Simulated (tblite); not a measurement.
## Geometry relaxation, with input and output: C3H9NSSi (part 1 of 3)

- system: C3H9NSSi
- method: GFN2-xTB geometry optimisation, gas phase (tblite 0.8.0)

It belongs to a series of runs on one base structure; here: Ge replaced by Si.

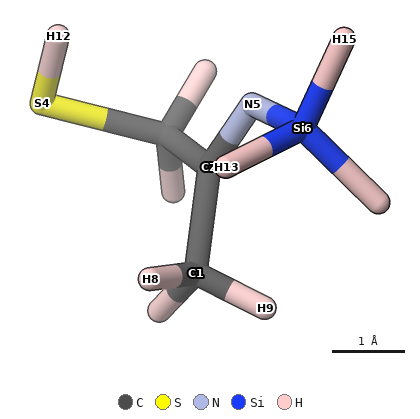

Figure 1. The starting structure (stick view, seen at a tilt; atoms are numbered from 1 in the order of the input).

Input file:
```
{"job": {"kind": "relax", "xc": "GFN2-xTB", "basis": "xTB"}, "charge": 0, "multiplicity": 1}
C      0.130300    -0.787600     1.246000
C     -0.322100    -0.266200    -0.121700
C     -1.770300    -0.481700    -0.476000
S     -2.758600     0.886500     0.210200
N      0.424400     0.354500    -0.966100
Si     2.093700     0.707700    -0.713200
H     -0.699100    -1.308400     1.737000
H      0.427000     0.057100     1.887700
H      0.956900    -1.490300     1.136200
H     -1.896600    -0.482100    -1.563300
H     -2.136800    -1.438000    -0.091600
H     -2.111500     1.854100    -0.430600
H      2.209500     1.527300     0.529600
H      2.820900    -0.575200    -0.526800
H      2.628000     1.450500    -1.879400
```

The first line tells a small driver script what to run in tblite; the rest is the geometry in Å.

Hardware: 1 CPU thread, shared host.

Launch command:
```bash
OMP_NUM_THREADS=1 python <driver script> task.json out
```

What the program printed:
```
step      E/eV     max force
  0    -514.51174    1.829
  1    -514.55421    1.435
  2    -514.58294    0.473
  3    -514.60076    0.301
  4    -514.60914    0.269
  5    -514.61551    0.214
  6    -514.62131    0.197
  7    -514.62620    0.197
  8    -514.63044    0.147
  9    -514.63428    0.159
 10    -514.63806    0.140
 11    -514.64175    0.167
 12    -514.64491    0.129
 13    -514.64724    0.138
 14    -514.64891    0.121
 15    -514.65045    0.130
 16    -514.65214    0.123
 17    -514.65369    0.093
 18    -514.65483    0.082
 19    -514.65576    0.083
 20    -514.65676    0.084
 21    -514.65803    0.082
 22    -514.65961    0.102
 23    -514.66135    0.091
 24    -514.66315    0.138
 25    -514.66492    0.141
 26    -514.66637    0.096
 27    -514.66731    0.064
 28    -514.66793    0.061
 29    -514.66847    0.071
 30    -514.66896    0.058
 31    -514.66935    0.048
 32    -514.66959    0.041
 33    -514.66973    0.026
 34    -514.66984    0.027
 35    -514.66994    0.026
 36    -514.67008    0.041
 37    -514.67026    0.048
 38    -514.67051    0.044
 39    -514.67080    0.053
 40    -514.67113    0.049
 41    -514.67152    0.059
 42    -514.67198    0.067
 43    -514.67245    0.047
 44    -514.67290    0.052
 45    -514.67334    0.060
 46    -514.67383    0.060
 47    -514.67433    0.062
 48    -514.67471    0.044
 49    -514.67495    0.039
 50    -514.67518    0.055
 51    -514.67558    0.063
 52    -514.67619    0.081
 53    -514.67688    0.079
 54    -514.67741    0.054
 55    -514.67780    0.057
 56    -514.67814    0.068
 57    -514.67843    0.050
 58    -514.67875    0.041
 59    -514.67901    0.042
 60    -514.67915    0.040
 61    -514.67941    0.044
 62    -514.67969    0.044
 63    -514.67995    0.048
 64    -514.68014    0.037
 65    -514.68032    0.038
 66    -514.68050    0.032
 67    -514.68070    0.034
 68    -514.68090    0.048
 69    -514.68113    0.052
 70    -514.68142    0.045
 71    -514.68176    0.037
 72    -514.68213    0.061
 73    -514.68247    0.066
 74    -514.68276    0.051
 75    -514.68294    0.034
 76    -514.68316    0.042
 77    -514.68331    0.034
 78    -514.68354    0.030
 79    -514.68366    0.028
 80    -514.68385    0.031
 81    -514.68396    0.030
 82    -514.68407    0.030
 83    -514.68416    0.027
 84    -514.68428    0.024
 85    -514.68446    0.028
 86    -514.68472    0.036
 87    -514.68500    0.044
 88    -514.68524    0.040
 89    -514.68541    0.032
 90    -514.68553    0.034
 91    -514.68570    0.044
 92    -514.68602    0.058
 93    -514.68639    0.054
 94    -514.68631    0.068
 95    -514.68676    0.032
 96    -514.68684    0.027
 97    -514.68697    0.023
 98    -514.68707    0.025
 99    -514.68731    0.038
100    -514.68751    0.039
101    -514.68767    0.026
102    -514.68778    0.027
103    -514.68790    0.026
104    -514.68804    0.025
105    -514.68821    0.025
106    -514.68840    0.033
107    -514.68861    0.045
108    -514.68880    0.050
109    -514.68899    0.046
110    -514.68923    0.035
111    -514.68957    0.037
112    -514.68981    0.044
113    -514.69005    0.043
114    -514.69031    0.045
115    -514.69080    0.060
116    -514.69195    0.096
117    -514.69086    0.326
118    -514.69634    0.122
119    -514.69973    0.109
120    -514.69461    0.349
121    -514.70360    0.080
122    -514.70495    0.077
123    -514.70627    0.147
124    -514.70714    0.089
125    -514.70801    0.061
126    -514.70944    0.089
127    -514.71041    0.082
128    -514.71142    0.065
129    -514.71228    0.061
130    -514.71298    0.073
131    -514.71339    0.059
132    -514.71384    0.070
133    -514.71455    0.067
134    -514.71517    0.066
135    -514.71596    0.080
136    -514.71684    0.061
137    -514.71714    0.088
138    -514.71796    0.060
139    -514.71827    0.033
140    -514.71855    0.046
141    -514.71876    0.036
142    -514.71910    0.036
143    -514.71934    0.049
144    -514.71965    0.047
145    -514.72010    0.071
146    -514.72080    0.071
147    -514.72138    0.061
148    -514.72184    0.061
149    -514.72200    0.067
150    -514.72240    0.079
151    -514.72277    0.063
152    -514.72355    0.051
153    -514.72399    0.046
154    -514.72437    0.040
155    -514.72477    0.048
156    -514.72508    0.046
157    -514.72542    0.043
158    -514.72567    0.065
159    -514.72595    0.040
160    -514.72610    0.027
161    -514.72618    0.032
162    -514.72631    0.028
163    -514.72646    0.027
164    -514.72661    0.031
165    -514.72677    0.033
166    -514.72696    0.037
167    -514.72715    0.037
168    -514.72731    0.030
169    -514.72744    0.029
170    -514.72758    0.030
171    -514.72770    0.024
172    -514.72779    0.019
173    -514.72785    0.021
174    -514.72790    0.024
175    -514.72795    0.025
176    -514.72803    0.022
177    -514.72812    0.022
178    -514.72823    0.022
179    -514.72834    0.026
180    -514.72847    0.023
181    -514.72861    0.023
182    -514.72878    0.025
183    -514.72902    0.041
184    -514.72932    0.061
185    -514.72984    0.056
186    -514.73058    0.040
187    -514.73087    0.023
188    -514.73097    0.032
189    -514.73101    0.014
190    -514.73103    0.008
```

Trajectory as extended XYZ (Å, eV, eV/Å), 32 of the 191 frames kept, from step=0 to step=190:
```
15
Properties=species:S:1:pos:R:3:forces:R:3 step=0 energy=-514.51174
C     0.1303   -0.7876    1.2460   -0.7160   0.2990  -0.3570
C    -0.3221   -0.2662   -0.1217    0.9790   0.3930  -0.3890
C    -1.7703   -0.4817   -0.4760    0.5410  -0.2780  -0.4400
S    -2.7586    0.8865    0.2102   -0.1610  -0.0780   0.2060
N     0.4244    0.3545   -0.9661   -1.0180  -0.8870   1.2340
Si    2.0937    0.7077   -0.7132    0.5750   0.1970   0.1480
H    -0.6991   -1.3084    1.7370    0.1620   0.1290  -0.0750
H     0.4270    0.0571    1.8877    0.0560  -0.3510  -0.3670
H     0.9569   -1.4903    1.1362    0.0000   0.2860  -0.0570
H    -1.8966   -0.4821   -1.5633    0.0020   0.1120   0.0840
H    -2.1368   -1.4380   -0.0916   -0.1110   0.3190   0.1680
H    -2.1115    1.8541   -0.4306    0.0460  -0.0150  -0.0390
H     2.2095    1.5273    0.5296    0.0690  -0.2100  -0.3650
H     2.8209   -0.5752   -0.5268   -0.0850   0.3260  -0.0430
H     2.6280    1.4505   -1.8794   -0.3400  -0.2430   0.2910
15
Properties=species:S:1:pos:R:3:forces:R:3 step=6 energy=-514.62131
C     0.0945   -0.7872    1.2352   -0.0190   0.0270   0.0030
C    -0.3122   -0.2802   -0.1159   -0.0760  -0.0550   0.0930
C    -1.7449   -0.4894   -0.4983   -0.0220  -0.0180  -0.0440
S    -2.7481    0.8647    0.2176   -0.0380   0.0310   0.0790
N     0.4433    0.3312   -0.9149   -0.0810  -0.0010  -0.1360
Si    2.1088    0.7083   -0.6965    0.1010   0.0250   0.0450
H    -0.7137   -1.3055    1.7397   -0.0280  -0.0110   0.0410
H     0.4349    0.0428    1.8504   -0.0520   0.0810   0.0130
H     0.9474   -1.4500    1.1196    0.0240  -0.1130  -0.0310
H    -1.8880   -0.4680   -1.5767    0.0330  -0.0210  -0.0390
H    -2.1509   -1.4042   -0.0698   -0.0220  -0.0090  -0.0490
H    -2.1160    1.8416   -0.4251    0.0090   0.0250  -0.0020
H     2.2327    1.5213    0.5088    0.1280   0.0990   0.1120
H     2.8302   -0.5482   -0.5292    0.1700  -0.0870   0.0290
H     2.5776    1.4307   -1.8669   -0.1290   0.0270  -0.1140
15
Properties=species:S:1:pos:R:3:forces:R:3 step=12 energy=-514.64491
C     0.0817   -0.7883    1.2367   -0.0120  -0.0250   0.0580
C    -0.3189   -0.2899   -0.1147    0.0700   0.0230  -0.0940
C    -1.7479   -0.4908   -0.5117   -0.0610   0.0550   0.0180
S    -2.7430    0.8645    0.2362    0.0670  -0.0570  -0.0920
N     0.4570    0.3116   -0.9058   -0.0120  -0.0200   0.0650
Si    2.1255    0.7045   -0.6750    0.0030  -0.0180  -0.0370
H    -0.7208   -1.3008    1.7542   -0.0910  -0.0270   0.0240
H     0.4138    0.0558    1.8362    0.0480   0.0140   0.0580
H     0.9271   -1.4614    1.1117    0.0320  -0.0200   0.0630
H    -1.8742   -0.4661   -1.5934   -0.0370   0.0490   0.0370
H    -2.1703   -1.4012   -0.0898    0.0260  -0.0350  -0.0580
H    -2.1212    1.8432   -0.4159   -0.0090   0.0230   0.0200
H     2.3025    1.5437    0.5222    0.0230  -0.0710  -0.0980
H     2.8981   -0.5392   -0.5188   -0.0110   0.1290   0.0020
H     2.4863    1.4222   -1.8938   -0.0370  -0.0210   0.0320
15
Properties=species:S:1:pos:R:3:forces:R:3 step=18 energy=-514.65483
C     0.0711   -0.7953    1.2536   -0.0130  -0.0010  -0.0230
C    -0.3159   -0.3015   -0.1089   -0.0050   0.0130  -0.0050
C    -1.7456   -0.4897   -0.5193   -0.0050   0.0030   0.0030
S    -2.7377    0.8597    0.2296   -0.0150   0.0080   0.0260
N     0.4624    0.2990   -0.8955    0.0410  -0.0350   0.0550
Si    2.1280    0.7033   -0.6832   -0.0010   0.0050  -0.0260
H    -0.7464   -1.2985    1.7640    0.0320   0.0380  -0.0070
H     0.4123    0.0526    1.8483   -0.0360  -0.0600   0.0130
H     0.9173   -1.4740    1.1420   -0.0630   0.0040   0.0530
H    -1.8806   -0.4439   -1.5984    0.0700   0.0250  -0.0150
H    -2.1684   -1.4118   -0.1242   -0.0120  -0.0020   0.0080
H    -2.1216    1.8546   -0.4070    0.0050  -0.0430   0.0150
H     2.3470    1.5379    0.5024   -0.0290   0.0310  -0.0030
H     2.9414   -0.5041   -0.5135    0.0010  -0.0150  -0.0410
H     2.4324    1.4196   -1.9118    0.0300   0.0280  -0.0520
15
Properties=species:S:1:pos:R:3:forces:R:3 step=25 energy=-514.66492
C     0.0422   -0.8074    1.2827    0.0140   0.0040   0.0370
C    -0.3080   -0.3129   -0.0914    0.0190  -0.0240   0.0950
C    -1.7373   -0.4818   -0.5266    0.1320  -0.0480  -0.0040
S    -2.7415    0.8438    0.2395    0.0020   0.0170   0.0100
N     0.4889    0.2684   -0.8713   -0.0270   0.0060  -0.0220
Si    2.1481    0.7147   -0.7175   -0.0860  -0.0270   0.0150
H    -0.7969   -1.2843    1.7826   -0.0040   0.0190  -0.0380
H     0.3893    0.0302    1.8870   -0.0240   0.0180  -0.0170
H     0.8741   -1.5081    1.2101   -0.0560   0.0020  -0.0350
H    -1.8309   -0.3957   -1.6079   -0.0250  -0.0230  -0.0010
H    -2.1711   -1.4151   -0.1684    0.0270   0.0180  -0.0410
H    -2.1144    1.8379   -0.3828   -0.0080   0.0360   0.0270
H     2.3636    1.5583    0.4612   -0.0060   0.0590  -0.0010
H     2.9883   -0.4724   -0.5561    0.0320  -0.0380  -0.0530
H     2.4010    1.4326   -1.9629    0.0110  -0.0200   0.0280
15
Properties=species:S:1:pos:R:3:forces:R:3 step=31 energy=-514.66935
C     0.0265   -0.8098    1.3035   -0.0170   0.0010   0.0020
C    -0.3014   -0.3211   -0.0749    0.0020   0.0120  -0.0220
C    -1.7206   -0.4830   -0.5315   -0.0180  -0.0090  -0.0150
S    -2.7343    0.8320    0.2448   -0.0150   0.0030   0.0190
N     0.4984    0.2515   -0.8566    0.0170   0.0180  -0.0330
Si    2.1507    0.7141   -0.7272    0.0440   0.0190   0.0030
H    -0.8294   -1.2713    1.7856   -0.0360   0.0010   0.0260
H     0.3740    0.0260    1.9080    0.0160   0.0080   0.0010
H     0.8410   -1.5287    1.2384    0.0160  -0.0020   0.0020
H    -1.8036   -0.3774   -1.6116   -0.0030  -0.0160  -0.0160
H    -2.1633   -1.4202   -0.2000    0.0060  -0.0250   0.0030
H    -2.1133    1.8418   -0.3589    0.0040   0.0110   0.0210
H     2.3693    1.5842    0.4338    0.0010  -0.0050  -0.0070
H     3.0167   -0.4608   -0.5972   -0.0130   0.0010  -0.0050
H     2.3851    1.4306   -1.9782   -0.0060  -0.0160   0.0200
15
Properties=species:S:1:pos:R:3:forces:R:3 step=37 energy=-514.67026
C     0.0208   -0.8075    1.3037    0.0080   0.0150  -0.0060
C    -0.2998   -0.3188   -0.0783   -0.0140  -0.0070  -0.0120
C    -1.7188   -0.4857   -0.5362   -0.0260   0.0130  -0.0020
S    -2.7348    0.8276    0.2484    0.0140  -0.0420  -0.0180
N     0.5023    0.2527   -0.8592   -0.0070  -0.0090   0.0260
Si    2.1552    0.7150   -0.7257    0.0020  -0.0010  -0.0060
H    -0.8386   -1.2624    1.7891    0.0060   0.0180  -0.0200
H     0.3753    0.0260    1.9074    0.0020   0.0280   0.0020
H     0.8343   -1.5283    1.2423   -0.0090  -0.0190  -0.0040
H    -1.8051   -0.3829   -1.6170    0.0010   0.0080   0.0130
H    -2.1564   -1.4261   -0.2043    0.0080   0.0110   0.0030
H    -2.1126    1.8450   -0.3430    0.0040  -0.0130   0.0190
H     2.3718    1.5889    0.4325    0.0090  -0.0150  -0.0010
H     3.0172   -0.4634   -0.6039   -0.0060   0.0060   0.0120
H     2.3849    1.4279   -1.9777    0.0100   0.0080  -0.0070
15
Properties=species:S:1:pos:R:3:forces:R:3 step=43 energy=-514.67245
C     0.0058   -0.7909    1.3071   -0.0100  -0.0010  -0.0060
C    -0.2959   -0.3162   -0.0851    0.0090   0.0160   0.0140
C    -1.7120   -0.4922   -0.5526    0.0290  -0.0250   0.0230
S    -2.7437    0.7883    0.2539   -0.0330   0.0300   0.0160
N     0.5147    0.2516   -0.8583   -0.0180   0.0090  -0.0400
Si    2.1667    0.7193   -0.7357   -0.0350  -0.0260   0.0110
H    -0.8715   -1.2134    1.7891   -0.0050   0.0160   0.0080
H     0.3773    0.0423    1.9030    0.0170  -0.0260  -0.0350
H     0.7929   -1.5433    1.2620   -0.0100   0.0410  -0.0010
H    -1.8061   -0.3847   -1.6321    0.0370   0.0230   0.0120
H    -2.1336   -1.4401   -0.2236   -0.0140  -0.0360  -0.0190
H    -2.1033    1.8322   -0.2685    0.0030  -0.0210   0.0030
H     2.3931    1.5882    0.4236    0.0080   0.0030   0.0000
H     3.0201   -0.4638   -0.6143    0.0160  -0.0080   0.0020
H     2.3911    1.4306   -1.9905    0.0050   0.0030   0.0110
15
Properties=species:S:1:pos:R:3:forces:R:3 step=49 energy=-514.67495
C    -0.0092   -0.7680    1.3044    0.0210   0.0060   0.0170
C    -0.2957   -0.3081   -0.0936   -0.0020  -0.0050   0.0100
C    -1.7068   -0.5040   -0.5609   -0.0050   0.0090  -0.0240
S    -2.7631    0.7484    0.2613   -0.0090   0.0030   0.0090
N     0.5145    0.2552   -0.8713    0.0070  -0.0110   0.0140
Si    2.1692    0.7150   -0.7413    0.0050   0.0000   0.0030
H    -0.9030   -1.1509    1.7898    0.0220   0.0170   0.0210
H     0.3935    0.0601    1.8838    0.0210   0.0150   0.0140
H     0.7517   -1.5458    1.2740    0.0080  -0.0100  -0.0070
H    -1.7938   -0.3789   -1.6381   -0.0120   0.0130  -0.0350
H    -2.1117   -1.4663   -0.2497    0.0010   0.0060  -0.0260
H    -2.0916    1.8071   -0.1875   -0.0120  -0.0170  -0.0050
H     2.4149    1.5816    0.4170   -0.0210  -0.0080   0.0020
H     3.0208   -0.4704   -0.6190   -0.0100  -0.0070  -0.0070
H     2.4059    1.4330   -1.9906   -0.0130  -0.0120   0.0140
```

The GFN2-xTB geometry optimisation behind this (15 atoms in its input) took 0.87 s on one thread of Intel Xeon 6975P-C, with a peak memory of 0.18 GiB. The machine was shared, so the time is rough.
